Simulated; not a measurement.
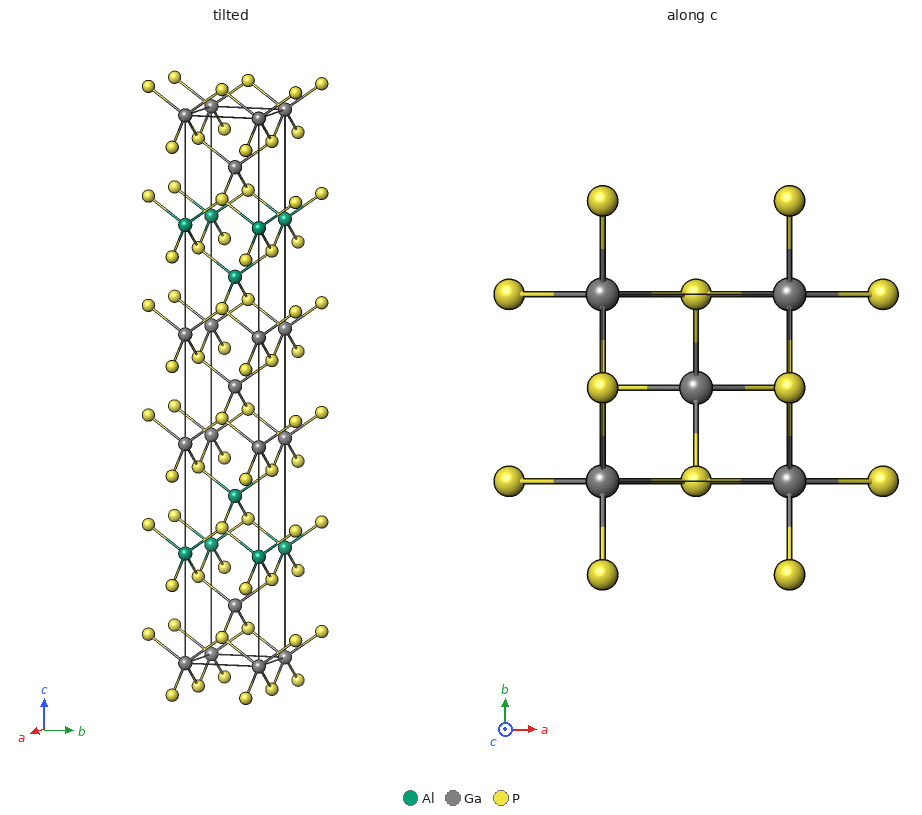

Shown here is a ball-and-stick view of the crystal, taken slightly off an axis and along the c axis. The frame is the conventional unit cell; atoms at its boundary are shown with their periodic copies. Some atoms of the next cells are drawn as well.

Al₂Ga₃P₅, space group I-4m2 (No. 119), a = 3.894 Å, b = 3.894 Å, c = 27.534 Å, α = 90.00°, β = 90.00°, γ = 90.00°. It derives from a structure type filled with these elements by a generator (whether the compound takes this form wasn't checked). Earlier steps of the study, as a rule a relaxation of our own, may have changed the cell and positions, so they can lie some per cent off the listed ones. An electronic-structure calculation with the program was run on it.

This one geometry was computed with an electronic-structure code (DFT, plane waves, PAW) at three levels of theory: r2SCAN, PBEsol and PBE.

> Which level gives the highest pressure at this volume, and what does that say about its equilibrium volume?

Highest: PBE (0.0 GPa), which points to the largest equilibrium volume. Lowest, with the smallest volume: r2SCAN (-2.0 GPa) and PBEsol (-2.4 GPa). Levels within 0.5 GPa of each other can't be told apart.

> How does the band gap change with the level of theory?

PBEsol: a gap of 1.45 eV, direct; PBE: a gap of 1.58 eV, direct; r2SCAN: a gap of 1.87 eV, direct.

> Collect the results in a table.

| level | cutoff (eV) | k-mesh of the run's cell | gap (eV) | pressure (GPa) |
| --- | --- | --- | --- | --- |
| r2SCAN | 500 | 10×10×10 | 1.87 | -2.0 |
| PBEsol | 420 | 10×10×10 | 1.45 | -2.4 |
| PBE | 420 | 10×10×10 | 1.58 | 0.0 |

Gaps are taken on the k-mesh, the band path or extra points of each run.

Wall times with 10 atoms in the input: PBE single point, 4.2 min; PBEsol single point, 4.8 min; r2SCAN single point, 7.8 min. They ran on 4 threads of AMD EPYC (Zen 3). Launch command: `dft run input.yaml --threads 4 --pin off --max-ram 8192MiB --backend cpu --events-out ev --progress --plain --runs-dir out`. This isn't a like-for-like benchmark. The hosts were shared, so the times are rough. The program was a development build.
